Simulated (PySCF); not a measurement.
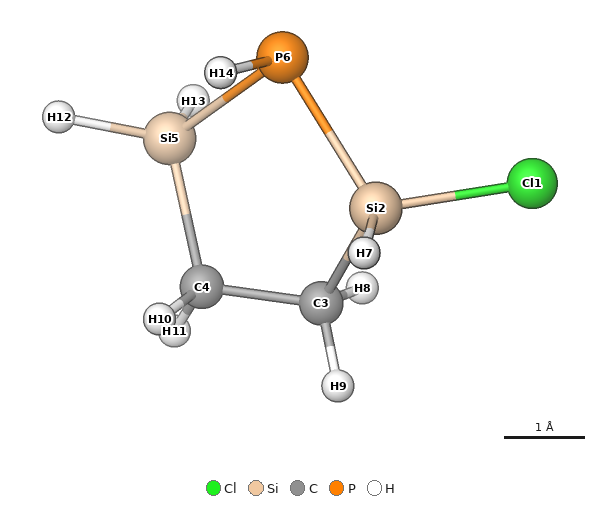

Figure 1. The input geometry (ball-and-stick view, seen at a tilt; atoms are numbered from 1 in the order of the input).

# NMR shielding calculation of C₂H₈ClPSi₂

The run: NMR shielding calculation of C₂H₈ClPSi₂. Method and program: GIAO BHandHLYP/pcSseg-1 NMR shielding, non-relativistic, gas phase (PySCF 2.14.0).

The geometry comes from this level: GFN2-xTB. Figures and captions count atoms from 1; the log counts them from 0 in places.

## Input file
```
{"job": {"kind": "nmr", "xc": "BHandHLYP", "basis": "pcSseg-1", "pop": false}, "charge": 0, "multiplicity": 1}
Cl     0.613412    -3.083074    -1.333471
Si     0.390924    -1.632793     0.051296
C     -1.129048    -0.551304    -0.391494
C     -0.991816     0.849145     0.201554
Si     0.751602     1.564296    -0.149272
P      2.127824    -0.205253     0.008542
H      0.220004    -2.281910     1.354413
H     -1.198535    -0.475007    -1.479350
H     -2.055517    -1.018312    -0.054091
H     -1.148620     0.797598     1.281427
H     -1.768621     1.503860    -0.194623
H      1.099453     2.606327     0.817687
H      0.839104     2.078808    -1.518660
H      2.249156    -0.152853     1.383879
```

The first line tells a small driver script what to run in PySCF; the rest is the geometry in Å.

Machine: 1 CPU thread, shared host.

Command:
```bash
OMP_NUM_THREADS=1 python <driver script> task.json out
```

## Output
```
coarse grid: 13632 points
cycle   1  E = -1461.4500841444  dE =  5.900e-01  |g| = 3.618e-01  |ddm| = 3.388e+00
cycle   2  E = -1461.4715574140  dE = -2.147e-02  |g| = 2.750e-01  |ddm| = 7.137e-01
cycle   3  E = -1461.4907416845  dE = -1.918e-02  |g| = 3.351e-02  |ddm| = 3.307e-01
cycle   4  E = -1461.4910546264  dE = -3.129e-04  |g| = 1.280e-02  |ddm| = 5.628e-02
cycle   5  E = -1461.4911034731  dE = -4.885e-05  |g| = 3.695e-03  |ddm| = 2.194e-02
cycle   6  E = -1461.4911070699  dE = -3.597e-06  |g| = 7.125e-04  |ddm| = 4.961e-03
final grid: 112920 points
cycle   7  E = -1461.5114430548  dE = -9.030e-06  |g| = 2.155e-03  |ddm| = 1.018e-02
cycle   8  E = -1461.5114432480  dE = -1.933e-07  |g| = 1.927e-03  |ddm| = 4.138e-03
cycle   9  E = -1461.5114441855  dE = -9.375e-07  |g| = 1.899e-04  |ddm| = 2.001e-03
cycle  10  E = -1461.5114441943  dE = -8.778e-09  |g| = 5.821e-05  |ddm| = 2.960e-04
cycle  11  E = -1461.5114441953  dE = -9.491e-10  |g| = 1.286e-05  |ddm| = 1.013e-04
```

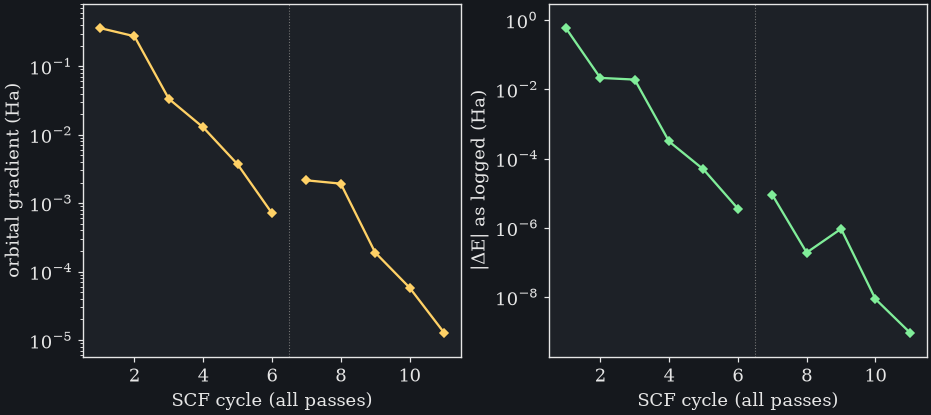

Figure 2. Convergence of the self-consistent field: orbital gradient and size of the energy change against the SCF cycle. The dotted line marks the change from a coarse to the final integration grid. The first 6 cycles use a coarse grid, the final grid takes over at cycle 7, and the field converges after 11 cycles in all.

```
converged SCF energy = -1461.5114441953

GIAO shielding tensors (ppm)
atom      isotropic    diamagn.    paramagn.     s11        s22        s33       span
  0 Cl     966.902    1147.936    -181.034    942.621    964.297    993.788     51.166
  1 Si     320.739     876.947    -556.208    233.963    357.554    370.700    136.736
  2 C      167.343     252.688     -85.344    147.883    172.071    182.076     34.194
  3 C      175.661     252.020     -76.359    161.985    177.472    187.527     25.542
  4 Si     382.670     878.923    -496.253    306.067    402.596    439.347    133.280
  5 P      637.838     968.383    -330.545    590.528    631.992    690.995    100.467
  6 H       26.433      28.750      -2.317     22.363     25.002     31.933      9.570
  7 H       31.241      31.833      -0.592     26.320     30.002     37.402     11.082
  8 H       30.202      30.519      -0.317     24.559     28.783     37.264     12.705
  9 H       31.509      31.993      -0.484     26.589     28.897     39.042     12.453
 10 H       30.582      30.474       0.108     24.856     27.973     38.919     14.062
 11 H       27.456      29.123      -1.667     23.517     24.934     33.917     10.400
 12 H       27.777      29.418      -1.641     23.615     25.441     34.275     10.660
 13 H       31.712      31.401       0.311     25.963     27.390     41.783     15.820
```

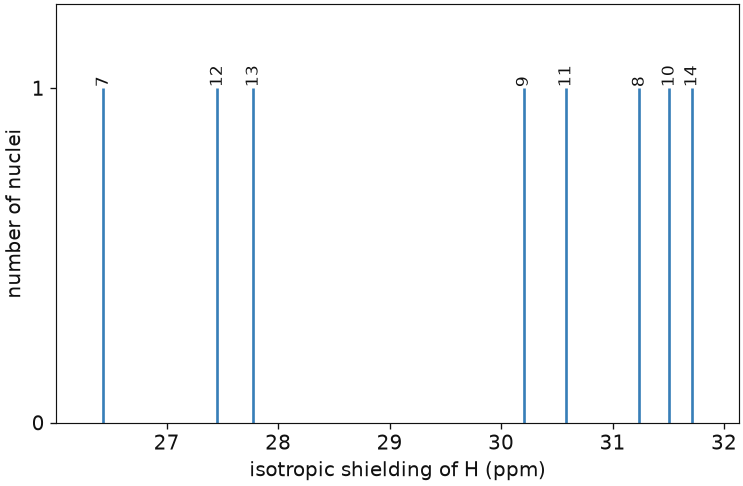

Figure 3. Isotropic shieldings of the hydrogen nuclei in this fixed geometry, labelled by atom number; shielding grows to the right, so chemical shift grows to the left. The least shielded is H7 (26.4 ppm), the most shielded H14 (31.7 ppm).

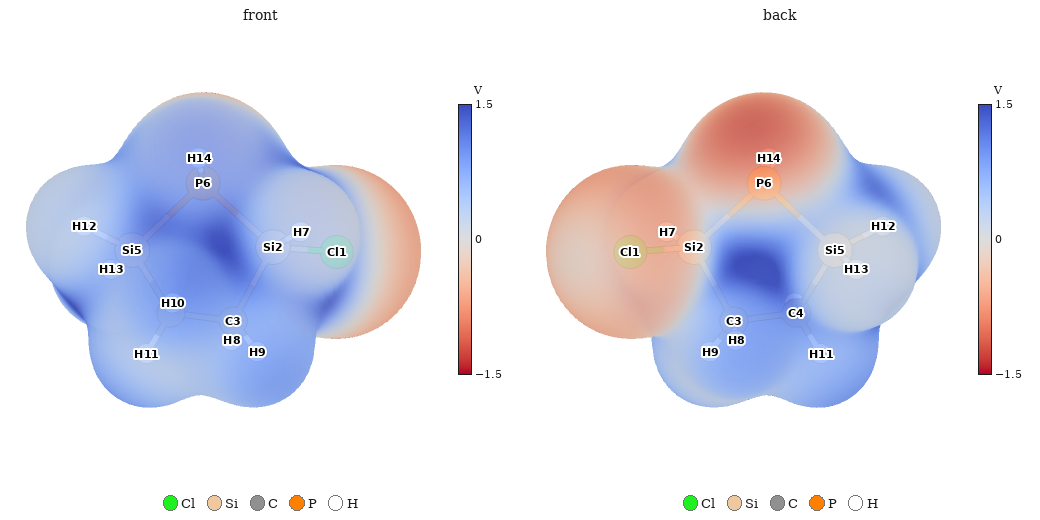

Figure 4. The molecular electrostatic potential painted on the density surface at 0.002 e/bohr³, seen face on and from behind; the colour scale runs from red (negative) to blue (positive).

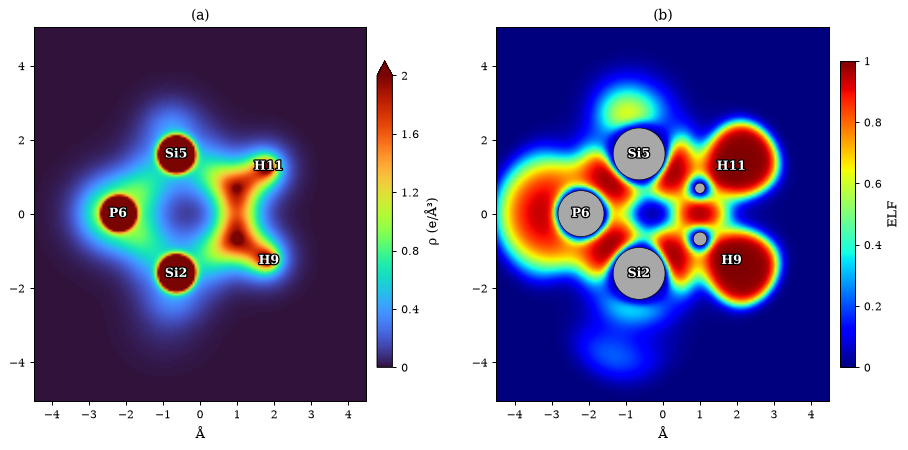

Figure 5. (a) electron density; (b) ELF on the plane of atoms Si2, P6 and Si5. Grey discs, where drawn, cover atomic cores. The section cuts through Si, P and H sites. Si–P (2.25 Å): ρ at the midpoint is about 0.75 e/Å³; the ELF peaks at about 0.95 between the atoms (localised, shared-pair bonding).

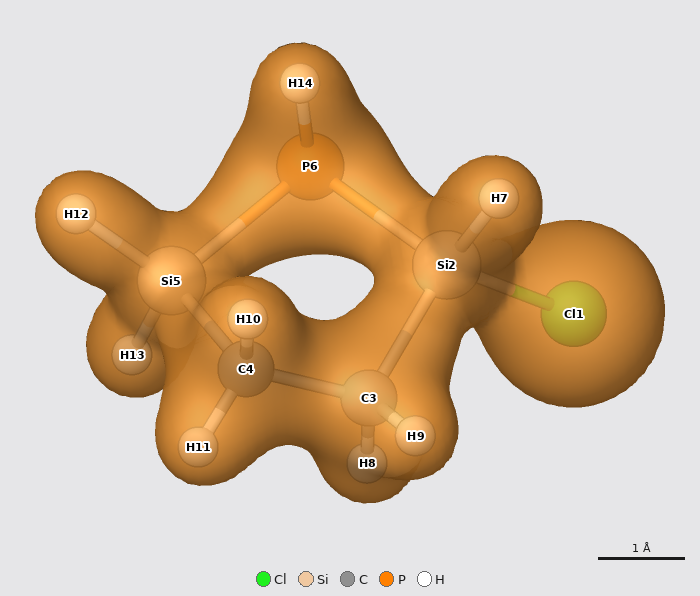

Figure 6. Isosurface of the electron density at 0.4 e/Å³ (orange), seen at a tilt. At this value the surface is in one piece. On the grid the lowest density along these lines, outside the cores, is 1.6 e/Å³ (C–C, 1.53 Å), 0.77 e/Å³ (C–Si, 1.92 Å), 0.69 e/Å³ (Si–Cl, 2.02 Å) and 0.65 e/Å³ (Si–P, 2.25 Å).

## Summary

| quantity | value |
| --- | --- |
| outcome | converged |
| total energy | −1461.511444 hartree |
| HOMO | −8.34 eV |
| LUMO | 0.52 eV |
| dipole moment | 2.86 D |
| isotropic shielding, Cl | 966.9 ppm |
| isotropic shielding, Si | 320.7 to 382.7 ppm |
| isotropic shielding, C | 167.3 to 175.7 ppm |
| isotropic shielding, P | 637.8 ppm |
| isotropic shielding, H | 26.4 to 31.7 ppm |
| wall time | 23 s |
| peak memory | 0.76 GiB |

## Remarks

Settings chosen away from the usual ones: BHandHLYP/pcSseg-1.

Hardware: one thread of Arm Neoverse V2. The machine was shared with other jobs.
